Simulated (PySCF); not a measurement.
```xyz
13
charge -1, multiplicity 1
C     1.9287   -0.8052    2.6475
C     1.4626   -0.3776    1.6007
C     0.7852    0.2134    0.3878
C     1.5453   -0.2224   -0.7391
N     2.2230   -0.6226   -1.5868
C    -0.6815   -0.2421    0.2871
C    -1.4137    0.3929   -0.8930
H     0.8214    1.3190    0.4380
H    -1.1867    0.0159    1.2239
H    -0.7056   -1.3322    0.1903
H    -1.4327    1.4792   -0.7933
H    -2.4438    0.0364   -0.9550
H    -0.9067    0.1458   -1.8258
```

What structure does this define?

Formula C6H6N(-). Its SMILES string is `[C-]#C[C@@H](C#N)CC`. It has no ring. Among its groups: nitrile. This geometry has C1 symmetry. Coordination: 2 C linear; 3 C tetrahedral.

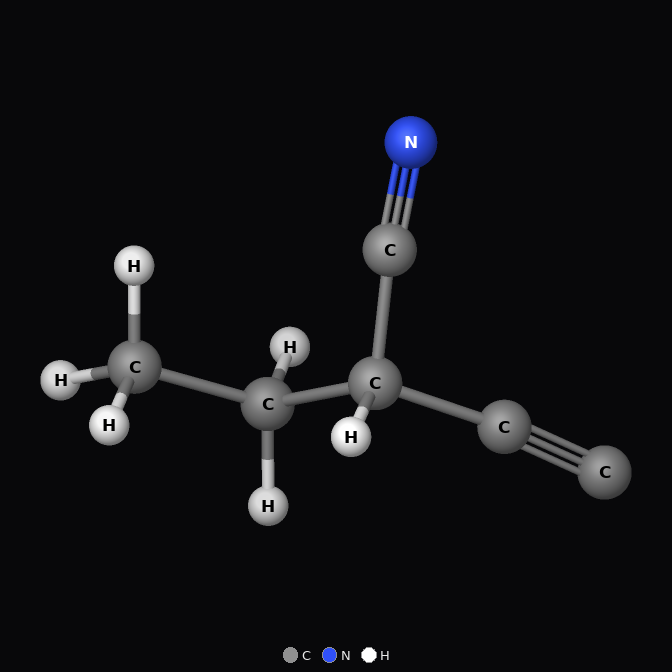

Simulated data, not a measurement (program: PySCF).

Time and hardware: the TDDFT B3LYP/def2-SVPD run behind this (13 atoms in its input) took 21 s of wall time on one thread (processor not recorded).
